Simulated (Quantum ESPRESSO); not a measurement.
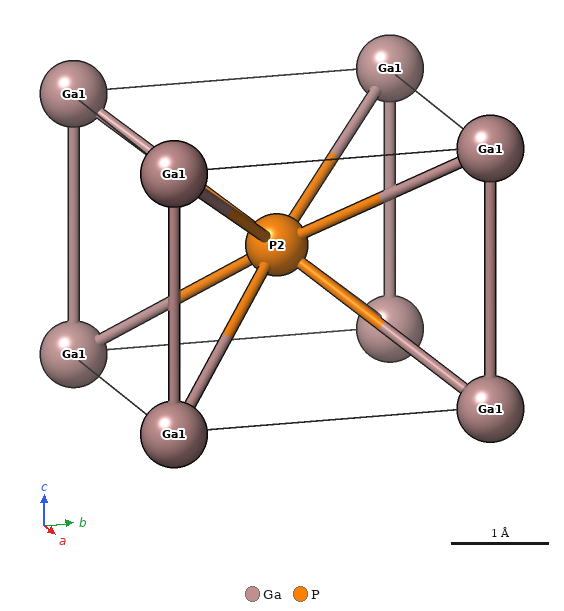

Figure 1. The structure (ball-and-stick view of the cell of the calculation, seen slightly off an axis; atoms are numbered from 1 in the order of the input).

Single-point calculation, with input and output: GaP (part 1 of 2)

- system: GaP (2 atoms in the cell)
- method: Kohn-Sham DFT of a periodic cell, PBE, spin-orbit coupling, PseudoDojo 0.4 FR PBE standard, no spin polarisation (Quantum ESPRESSO 7.5)

The structure was built on a prototype by a generator; it need not be a known phase.

## Input file
```
&CONTROL
  calculation = 'scf'
  prefix = 'pwscf'
  outdir = './tmp'
  pseudo_dir = './pseudo'
  tprnfor = .true.
  tstress = .true.
  disk_io = 'nowf'
/
&SYSTEM
  ibrav = 0
  nat = 2
  ntyp = 2
  ecutwfc = 32
  nbnd = 30
  occupations = 'smearing'
  smearing = 'mp'
  degauss = 0.00367493
  noncolin = .true.
  lspinorb = .true.
/
&ELECTRONS
  conv_thr = 4d-10
  electron_maxstep = 120
  mixing_beta = 0.5
/
ATOMIC_SPECIES
Ga    69.7230 Ga.upf
P     30.9738 P.upf
CELL_PARAMETERS angstrom
   3.4566600000    0.0000000000    0.0000000000
   0.0000000000    3.4566600000    0.0000000000
   0.0000000000    0.0000000000    2.8025600000
ATOMIC_POSITIONS crystal
Ga    -0.0007020000    0.0140960000   -0.0074980000
P      0.4895640000    0.5007000000    0.5161110000
K_POINTS automatic
4 4 5 0 0 0
```

Launched with:
```bash
OMP_NUM_THREADS=1 pw.x -in pw.in > pw.out
```

## The program's output
```
This program is part of the open-source Quantum ESPRESSO suite
     for quantum simulation of materials; please cite
         "P. Giannozzi et al., J. Phys.:Condens. Matter 21 395502 (2009);
         "P. Giannozzi et al., J. Phys.:Condens. Matter 29 465901 (2017);
         "P. Giannozzi et al., J. Chem. Phys. 152 154105 (2020);
          URL
     in publications or presentations arising from this work. More details at

     G-vector sticks info
     --------------------
     sticks:   dense  smooth     PW     G-vecs:    dense   smooth      PW
     Sum         437     437    145                 5511     5511    1035

     Using Slab Decomposition

     bravais-lattice index     =            0
     lattice parameter (alat)  =       6.5321  a.u.
     unit-cell volume          =     225.9773 (a.u.)^3
     number of atoms/cell      =            2
     number of atomic types    =            2
     number of electrons       =        18.00
     number of Kohn-Sham states=           30
     kinetic-energy cutoff     =      32.0000  Ry
     charge density cutoff     =     128.0000  Ry
     scf convergence threshold =      4.0E-10
     mixing beta               =       0.5000
     number of iterations used =            8  plain     mixing
     Exchange-correlation= PBE
                           (   1   4   3   4   0   0   0)
     Non magnetic calculation with spin-orbit

     celldm(1)=   6.532141  celldm(2)=   0.000000  celldm(3)=   0.000000
     celldm(4)=   0.000000  celldm(5)=   0.000000  celldm(6)=   0.000000

     crystal axes: (cart. coord. in units of alat)
               a(1) = (   1.000000   0.000000   0.000000 )
               a(2) = (   0.000000   1.000000   0.000000 )
               a(3) = (   0.000000   0.000000   0.810771 )

     reciprocal axes: (cart. coord. in units 2 pi/alat)
               b(1) = (  1.000000  0.000000  0.000000 )
               b(2) = (  0.000000  1.000000  0.000000 )
               b(3) = (  0.000000  0.000000  1.233394 )

     PseudoPot. # 1 for Ga read from file:
     Ga.upf
     Pseudo is Norm-conserving + core correction, Zval = 13.0
     Generated using ONCVPSP code by D. R. Hamann
     Using radial grid of 1926 points, 10 beta functions with:
                l(1) =   0
                l(2) =   0
                l(3) =   1
                l(4) =   1
                l(5) =   1
                l(6) =   1
                l(7) =   2
                l(8) =   2
                l(9) =   2
               l(10) =   2

     PseudoPot. # 2 for P  read from file:
     P.upf
     Pseudo is Norm-conserving + core correction, Zval =  5.0
     Generated using ONCVPSP code by D. R. Hamann
     Using radial grid of 1298 points, 10 beta functions with:
                l(1) =   0
                l(2) =   0
                l(3) =   1
                l(4) =   1
                l(5) =   1
                l(6) =   1
                l(7) =   2
                l(8) =   2
                l(9) =   2
               l(10) =   2

     atomic species   valence    mass     pseudopotential
     Ga               13.00    69.72300     Ga( 1.00)
     P                 5.00    30.97380     P ( 1.00)

     No symmetry found

   Cartesian axes

     site n.     atom                  positions (alat units)
         1        Ga     tau(   1) = (  -0.0007020   0.0140960  -0.0060792  )
         2        P      tau(   2) = (   0.4895640   0.5007000   0.4184479  )

     number of k points=    42  Methfessel-Paxton smearing, width (Ry)=  0.0037
                       cart. coord. in units 2pi/alat
        k(    1) = (   0.0000000   0.0000000   0.0000000), wk =   0.0125000
        k(    2) = (   0.0000000   0.0000000   0.2466788), wk =   0.0250000
        k(    3) = (   0.0000000   0.0000000   0.4933575), wk =   0.0250000
        k(    4) = (   0.0000000   0.2500000   0.0000000), wk =   0.0250000
        k(    5) = (   0.0000000   0.2500000   0.2466788), wk =   0.0250000
        k(    6) = (   0.0000000   0.2500000   0.4933575), wk =   0.0250000
        k(    7) = (   0.0000000  -0.5000000   0.0000000), wk =   0.0125000
        k(    8) = (   0.0000000  -0.5000000   0.2466788), wk =   0.0250000
        k(    9) = (   0.0000000  -0.5000000   0.4933575), wk =   0.0250000
        k(   10) = (   0.2500000   0.2500000   0.0000000), wk =   0.0250000
        k(   11) = (   0.2500000   0.2500000   0.2466788), wk =   0.0250000
        k(   12) = (   0.2500000   0.2500000   0.4933575), wk =   0.0250000
        k(   13) = (   0.2500000  -0.5000000   0.0000000), wk =   0.0250000
        k(   14) = (   0.2500000  -0.5000000   0.2466788), wk =   0.0250000
        k(   15) = (   0.2500000  -0.5000000   0.4933575), wk =   0.0250000
        k(   16) = (  -0.5000000  -0.5000000   0.0000000), wk =   0.0125000
        k(   17) = (  -0.5000000  -0.5000000   0.2466788), wk =   0.0250000
        k(   18) = (  -0.5000000  -0.5000000   0.4933575), wk =   0.0250000
        k(   19) = (   0.2500000   0.0000000   0.0000000), wk =   0.0250000
        k(   20) = (   0.0000000  -0.2500000   0.2466788), wk =   0.0250000
        k(   21) = (   0.2500000   0.0000000  -0.2466788), wk =   0.0250000
        k(   22) = (  -0.2500000   0.0000000  -0.2466788), wk =   0.0250000
        k(   23) = (   0.0000000  -0.2500000   0.4933575), wk =   0.0250000
        k(   24) = (   0.2500000   0.0000000  -0.4933575), wk =   0.0250000
        k(   25) = (  -0.2500000   0.0000000  -0.4933575), wk =   0.0250000
        k(   26) = (  -0.5000000   0.0000000   0.0000000), wk =   0.0125000
        k(   27) = (  -0.5000000   0.0000000  -0.2466788), wk =   0.0250000
        k(   28) = (  -0.5000000   0.0000000  -0.4933575), wk =   0.0250000
        k(   29) = (  -0.2500000   0.2500000   0.0000000), wk =   0.0250000
        k(   30) = (  -0.2500000  -0.2500000   0.2466788), wk =   0.0250000
        k(   31) = (  -0.2500000   0.2500000  -0.2466788), wk =   0.0250000
        k(   32) = (   0.2500000  -0.2500000  -0.2466788), wk =   0.0250000
        k(   33) = (  -0.2500000  -0.2500000   0.4933575), wk =   0.0250000
        k(   34) = (  -0.2500000   0.2500000  -0.4933575), wk =   0.0250000
        k(   35) = (   0.2500000  -0.2500000  -0.4933575), wk =   0.0250000
        k(   36) = (  -0.5000000   0.2500000   0.0000000), wk =   0.0250000
        k(   37) = (  -0.2500000   0.5000000   0.2466788), wk =   0.0250000
        k(   38) = (  -0.5000000   0.2500000  -0.2466788), wk =   0.0250000
        k(   39) = (   0.5000000  -0.2500000  -0.2466788), wk =   0.0250000
        k(   40) = (  -0.2500000   0.5000000   0.4933575), wk =   0.0250000
        k(   41) = (  -0.5000000   0.2500000  -0.4933575), wk =   0.0250000
        k(   42) = (   0.5000000  -0.2500000  -0.4933575), wk =   0.0250000

     Dense  grid:     5511 G-vectors     FFT dimensions: (  24,  24,  20)

     Initial potential from superposition of free atoms

     starting charge      17.9972, renormalised to      18.0000

     negative rho (up, down):  2.721E-03 0.000E+00
     Starting wfcs are   26 randomized atomic wfcs +    4 random wfcs

     Self-consistent Calculation

     iteration #  1     ecut=    32.00 Ry     beta= 0.50
     Davidson diagonalization with overlap
     ethr =  1.00E-02,  avg # of iterations =  7.2

     negative rho (up, down):  1.307E-03 0.000E+00

     total energy              =    -159.27942011 Ry
     estimated scf accuracy    <       2.84642736 Ry

     iteration #  2     ecut=    32.00 Ry     beta= 0.50
     Davidson diagonalization with overlap
     ethr =  1.00E-02,  avg # of iterations =  2.0

     negative rho (up, down):  5.982E-04 0.000E+00

     total energy              =    -159.66938679 Ry
     estimated scf accuracy    <       0.31461980 Ry

     iteration #  3     ecut=    32.00 Ry     beta= 0.50
     Davidson diagonalization with overlap
     ethr =  1.75E-03,  avg # of iterations =  1.3

     negative rho (up, down):  1.990E-04 0.000E+00

     total energy              =    -159.69657201 Ry
     estimated scf accuracy    <       0.04764849 Ry

     iteration #  4     ecut=    32.00 Ry     beta= 0.50
     Davidson diagonalization with overlap
     ethr =  2.65E-04,  avg # of iterations =  1.5

     total energy              =    -159.69812877 Ry
     estimated scf accuracy    <       0.00526295 Ry

     iteration #  5     ecut=    32.00 Ry     beta= 0.50
     Davidson diagonalization with overlap
     ethr =  2.92E-05,  avg # of iterations =  4.2

     total energy              =    -159.69842406 Ry
     estimated scf accuracy    <       0.00012838 Ry

     iteration #  6     ecut=    32.00 Ry     beta= 0.50
     Davidson diagonalization with overlap
     c_bands:  1 eigenvalues not converged
     c_bands:  1 eigenvalues not converged
     c_bands:  1 eigenvalues not converged
     c_bands:  1 eigenvalues not converged
     c_bands:  1 eigenvalues not converged
     c_bands:  2 eigenvalues not converged
     ethr =  7.13E-07,  avg # of iterations =  7.4

     total energy              =    -159.69846292 Ry
     estimated scf accuracy    <       0.00002291 Ry

     iteration #  7     ecut=    32.00 Ry     beta= 0.50
     Davidson diagonalization with overlap
     ethr =  1.27E-07,  avg # of iterations =  1.6

     total energy              =    -159.69846272 Ry
     estimated scf accuracy    <       0.00000358 Ry

     iteration #  8     ecut=    32.00 Ry     beta= 0.50
     Davidson diagonalization with overlap
     ethr =  1.99E-08,  avg # of iterations =  1.9

     total energy              =    -159.69846346 Ry
     estimated scf accuracy    <       0.00000003 Ry

     iteration #  9     ecut=    32.00 Ry     beta= 0.50
     Davidson diagonalization with overlap
     ethr =  1.42E-10,  avg # of iterations =  3.7

     total energy              =    -159.69846348 Ry
     estimated scf accuracy    <          3.4E-09 Ry

     iteration # 10     ecut=    32.00 Ry     beta= 0.50
     Davidson diagonalization with overlap
     ethr =  1.91E-11,  avg # of iterations =  2.0

     End of self-consistent calculation

          k = 0.0000 0.0000 0.0000 (   701 PWs)   bands (ev):

    -6.2068  -6.2068  -5.9584  -5.9584  -5.7763  -5.7763  -5.3716  -5.3716
    -4.7713  -4.7713  -2.8432  -2.8432   7.7003   7.7003   8.6802   8.6802
     8.7521   8.7521  13.5851  13.5851  14.9995  14.9995  18.1913  18.1913
    19.3960  19.3960  19.6039  19.6039  22.7372  22.7376

          k = 0.0000 0.0000 0.2467 (   685 PWs)   bands (ev):

    -5.4907  -5.4897  -5.2113  -5.2104  -4.9937  -4.9919  -4.8517  -4.8511
    -4.6655  -4.6646  -2.1217  -2.1212   7.6610   7.6617   9.3966   9.4018
     9.4724   9.4726  10.0688  10.0753  15.6133  15.6136  18.5899  18.6158
    18.8264  18.8295  18.9552  18.9827  23.1960  23.4512

          k = 0.0000 0.0000 0.4934 (   694 PWs)   bands (ev):

    -5.9415  -5.9415  -5.6288  -5.6280  -5.0105  -5.0104  -4.8997  -4.8986
    -4.5314  -4.5312  -0.0791  -0.0783   4.1203   4.1212  10.8649  10.8778
    11.2894  11.3048  11.3574  11.3584  14.2870  14.2875  15.6833  15.6872
    15.8118  15.8119  17.3133  17.3141  22.4450  22.4451

          k = 0.0000 0.2500 0.0000 (   692 PWs)   bands (ev):

    -5.7219  -5.7214  -5.5493  -5.5479  -5.2817  -5.2799  -5.0627  -5.0623
    -4.8277  -4.8272  -2.1701  -2.1697   4.1205   4.1212   9.4404   9.4431
    11.0521  11.0579  14.1001  14.1002  16.0599  16.1164  16.2047  16.2659
    18.6805  18.7083  19.0169  19.0268  20.8869  20.9027

          k = 0.0000 0.2500 0.2467 (   688 PWs)   bands (ev):

    -5.6646  -5.6629  -5.3072  -5.3036  -5.1029  -5.1008  -4.9910  -4.9874
    -4.5272  -4.5256  -1.4338  -1.4332   4.8005   4.8017   9.5113   9.5141
    10.1006  10.1042  12.1035  12.1082  15.4951  15.5131  16.5445  16.5613
    17.8250  17.8416  19.4284  19.4342  22.7060  22.7077

          k = 0.0000 0.2500 0.4934 (   690 PWs)   bands (ev):

    -5.5156  -5.5136  -5.3125  -5.3102  -5.0355  -5.0326  -4.9255  -4.9234
    -4.6634  -4.6623   0.6118   0.6128   4.7450   4.7468   7.2114   7.2148
    10.7902  10.7933  11.7033  11.7063  14.1759  14.1921  16.1836  16.1953
    17.1024  17.1144  19.5826  19.5835  21.1024  21.1044

          k = 0.0000-0.5000 0.0000 (   680 PWs)   bands (ev):

    -5.5216  -5.5216  -5.2541  -5.2541  -4.9153  -4.9153  -4.7722  -4.7722
    -3.8544  -3.8544  -0.9017  -0.9017   1.5529   1.5529  10.7688  10.7688
    13.3015  13.3015  13.4216  13.4216  13.5821  13.5821  14.8445  14.8445
    19.1972  19.1972  19.3399  19.3399  23.6992  23.6992

          k = 0.0000-0.5000 0.2467 (   692 PWs)   bands (ev):

    -5.5956  -5.5935  -5.5180  -5.5160  -5.1800  -5.1769  -5.1149  -5.1104
    -4.8718  -4.8711  -0.1569  -0.1564   2.2757   2.2766  10.6644  10.6690
    11.2014  11.2063  12.5437  12.5475  14.2569  14.2707  14.3948  14.3996
    15.9366  15.9456  22.7496  22.7531  23.4564  23.4583

          k = 0.0000-0.5000 0.4934 (   696 PWs)   bands (ev):

    -5.8844  -5.8833  -5.4748  -5.4731  -5.2742  -5.2728  -5.0405  -5.0392
    -4.8155  -4.8151   1.7869   1.7883   4.5036   4.5051   6.3004   6.3040
     8.2915   8.2952  12.1818  12.1826  16.0234  16.0688  16.3272  16.3758
    16.6591  16.6777  19.9651  19.9676  20.4378  20.4402

          k = 0.2500 0.2500 0.0000 (   682 PWs)   bands (ev):

    -5.3938  -5.3936  -5.1463  -5.1447  -4.9155  -4.9149  -4.6487  -4.6472
    -4.3918  -4.3908  -1.4719  -1.4713   4.0816   4.0818   6.3926   6.3930
    11.4148  11.4155  14.4931  14.5045  15.2752  15.2944  18.6725  18.6728
    19.3255  19.3316  20.6352  20.6536  21.3939  21.3952

          k = 0.2500 0.2500 0.2467 (   685 PWs)   bands (ev):
```

Cost: the PBE single point with spin-orbit coupling behind this (2 atoms in its input) took 29 s (wall time) on one thread of Intel Xeon Platinum 8259CL (Skylake/Cascade Lake). The host was shared, so the time is rough.
